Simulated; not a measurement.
# Where the states of liquid mixture of vinylene carbonate and H₂O at 300 K lie

Liquid mixture of vinylene carbonate and H₂O at 300 K. The cell, 222 atoms, is a snapshot of molecular dynamics with a classical force field. Computed with PBE (a plane-wave cutoff of 420 eV and the Γ point alone). The curves show what each element contributes.

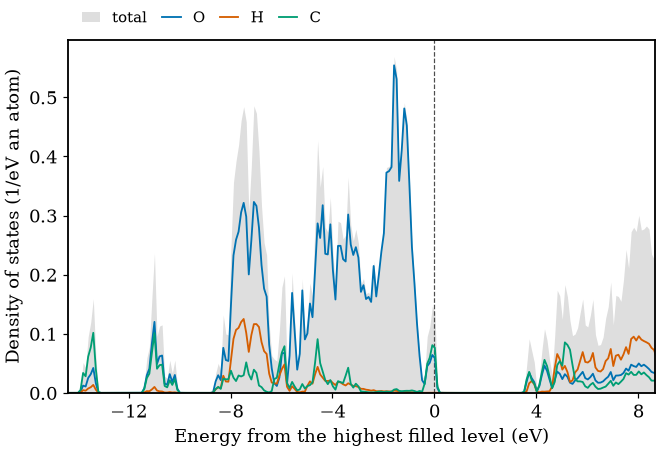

Filled and empty levels are 3.7 eV apart. Only the Γ point was run; other k-points may narrow this a little. The uppermost 1.5 eV of filled states are almost all O p. Above the gap the curves fall short of the total, since atomic orbitals describe the empty states only in part. PBE as a rule gives too small a gap. This cell is one sample of the disorder; single levels at the edges of the gap, and with them its width, differ from sample to sample.

Measured cost: 16 s on 8 threads of Intel Xeon Platinum 8559C (Emerald Rapids), shared host (SCF and DOS, PBE+D4, H64C9O38, 222 atoms, k-mesh 1×1×1, cutoff 420 eV).
